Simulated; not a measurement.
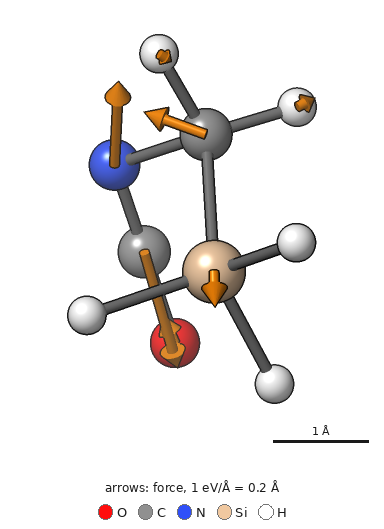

Starting geometry of C$_{2}$H$_{5}$NOSi with the computed forces as orange arrows. Style: ball-and-stick. Shown from a free direction.

The run was meant to prepare an end point of a later path (torsion) calculation, from a guessed geometry; whether the relaxed structure still is that end point isn't judged here.

Method: RKS CAM-B3LYP/def2-SVP. (no spin polarisation; force threshold 0.015 eV/Å; at most 40 steps)

Q: What follows when this structure is relaxed?

A: It isn't relaxed: the largest force vector, on a C atom, is 7.80 eV/Å. The final displacements have little in common with the starting forces (cosine between the two patterns 0.07). The energy falls by 0.724 eV in 9 geometry steps. Largest force component: 6.7 eV/Å at the start, 0.014 eV/Å at the end. The atom that moves furthest after the best rigid fit is the O atom (0.94 Å). By element the largest moves are O 0.94 Å, H 0.42 Å, N 0.40 Å, C 0.35 Å, Si 0.26 Å. Near-neighbour distances that change, for instance: C–N 1.551 → 1.428 Å, C–Si 1.825 → 1.904 Å, C–H 1.067 → 1.104 Å, C–N 1.161 → 1.192 Å. Among the angles between lasting bonds that change: C–N–C 114.4° → 150.1°, H–C–H 111.0° → 106.2°, N–C–H 104.4° → 109.1°. The run took 35 s on 2 threads of Intel(R) Xeon(R) Platinum 8259CL CPU @ 2.50GHz (Skylake/Cascade Lake) (shared host), peak memory 0.26 GiB.
